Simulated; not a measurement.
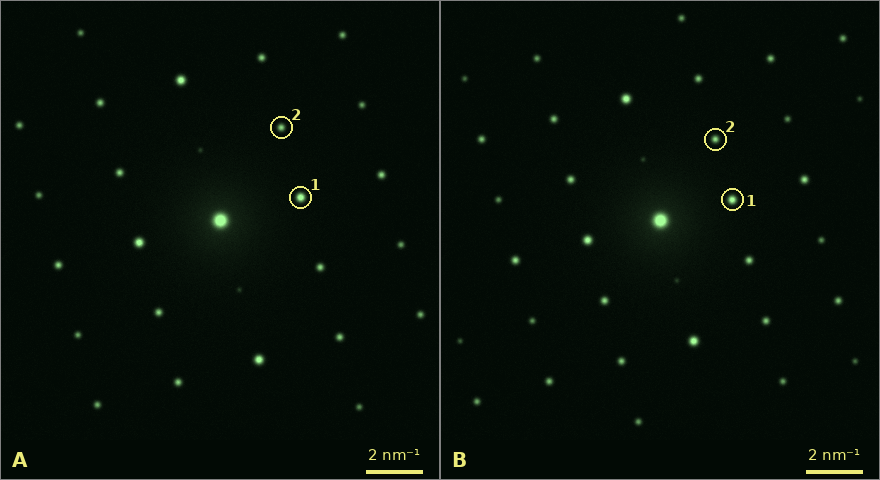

Kinematic electron diffraction patterns (120 kV, B = 0.5 Å², same scale) along [011] of the run's own cell, for the start and the end of one relaxation of CsCaF4 with DFT, PAW plane waves, pbe. k mesh 8×8×5. The start is a generated model structure, and the relaxation ends in the nearest stationary point of its symmetry, not necessarily the ground state. Spot 1 is 0 -1 1 and spot 2 is 1 -1 1 in both.

Start structure:

```
Cs Ca F
1.0
     3.85642    0.00000    0.00000
     0.00000    3.85642    0.00000
     0.00000    0.00000    6.64706
Cs Ca F
1 1 4
Direct
  0.50000 0.50000 0.50000
  0.00000 0.00000 0.00000
  0.50000 0.00000 0.00000
  0.00000 0.50000 0.00000
  0.00000 0.00000 0.27700
  0.00000 0.00000 0.72300
```

### Which pattern belongs to the start structure, and which to the relaxed one?

A is the start: its cell gives d(1) = 3.336 Å, d(2) = 2.523 Å and an angle of 40.9°. B is the relaxed structure, with d(1) = 3.729 Å (+11.8 %), d(2) = 2.858 Å (+13.3 %) and 40.0°.

### What did the relaxation do to the structure and the energy?

The volume changed by +36.9 % to 22.55 Å³ an atom; with the mean shift removed, the atoms moved by up to 0.37 Å relative to the cell; the space group stayed P4/mmm (No. 123); the free energy fell by 680 meV an atom. Relaxed cell: a = 4.451 Å, b = 4.451 Å, c = 6.831 Å, α = 90.00°, β = 90.00°, γ = 90.00°.

Run time: the run behind this (6 atoms in its input) took 98 s (wall time) on 2 threads of Arm Neoverse V1. Launch command: `dft run input.yaml --threads 2 --pin off --max-ram 3584MiB --backend cpu --events-out ev --progress --plain --runs-dir out`. The host was shared with other jobs. The program was a development build.
